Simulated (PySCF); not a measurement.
## Electronic structure of C₅H₁₃BO₂S in real space

```xyz
22

C    -0.5954   -1.1288    1.4562
B    -0.3346   -0.6397   -0.0083
C    -1.4261   -0.0081   -0.9588
C    -2.7097    0.4967   -0.3054
O    -3.5549    1.0083   -1.3207
C     1.1593   -0.6319   -0.5070
S     1.8392    1.0381    0.0128
C     3.6181    0.5716   -0.2268
O     1.6630    1.1401    1.4621
H    -1.6352   -1.1823    1.7639
H    -0.0953   -0.4016    2.1029
H    -0.1262   -2.0854    1.6796
H    -1.0115    0.8176   -1.5431
H    -1.7166   -0.7610   -1.6995
H    -3.2151   -0.3223    0.2247
H    -2.4688    1.2839    0.4224
H    -4.3565    1.3567   -0.9187
H     1.2966   -0.6378   -1.5860
H     1.7996   -1.3827   -0.0511
H     3.7634    0.2564   -1.2533
H     4.2194    1.4504   -0.0170
H     3.8769   -0.2188    0.4686
```

Geometry: GFN2-xTB.

Level of theory: PBE0/pcSseg-1, SCF density, gas phase, non-relativistic (PySCF).

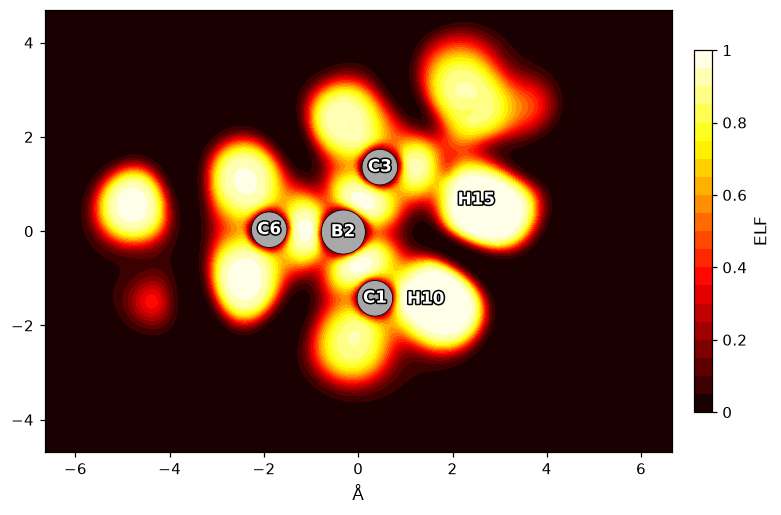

Figure 1. ELF on the plane of atoms C3, B2 and C6. Grey discs cover the atomic cores.

Q: Read the bonding off the picture.

A: The plane passes through C, B and H nuclei. C–B (1.57 Å): the ELF peaks at about 1 between the atoms; a shared electron pair. C–H (1.09 Å): the ELF climbs to about 1 towards the hydrogen, as it does in any bond to H (a covalent bond by its length). The ELF also peaks beside O5, away from the bonds: lone-pair regions.

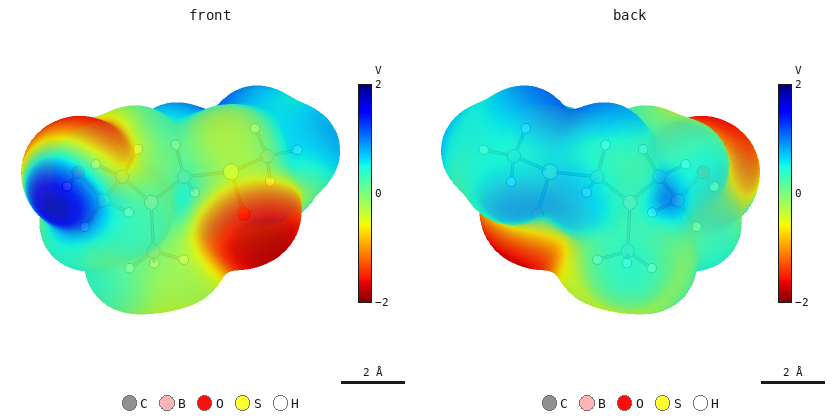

Figure 2. The molecular electrostatic potential painted on the density surface at 0.001 e/bohr³, seen from the front and from behind; red is negative and blue positive.

Q: Describe the electrostatic potential map.

A: The most negative region (about −1.8 V) lies over O9, the most positive (about +1.7 V) over H17. O9 is a likely acceptor of a hydrogen bond.

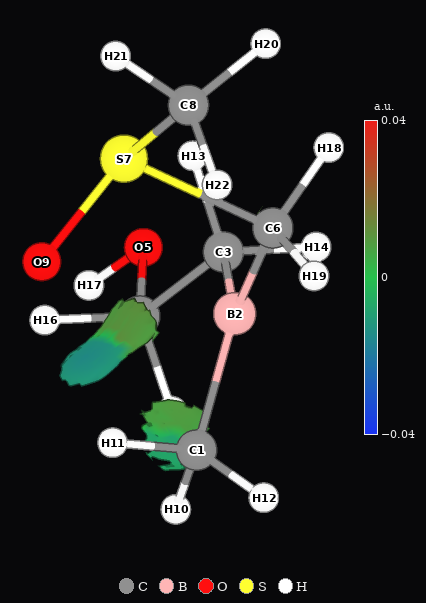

Figure 3. Non-covalent interaction (NCI) plot: the surface where the reduced density gradient is 0.5, for densities under 0.05 a.u., coloured by sign(λ₂)ρ; seen at an oblique angle.

Q: What holds or crowds the atoms apart from the covalent bonds?

A: Between H10 and C1 on one side and C4 and H15 on the other: a weak contact, attractive (blue-green) on one side and crowded (olive to red) on the other; between H11 and C1 on one side and O9 on the other: a weak contact, attractive (blue-green) on one side and crowded (olive to red) on the other.

Run time: the PBE0/pcSseg-1 NMR shielding run behind this (22 atoms in its input) took 1.8 min of wall time on one thread of Arm Neoverse N1, with a peak memory of 1.1 GiB. The host was shared, so the time is rough.
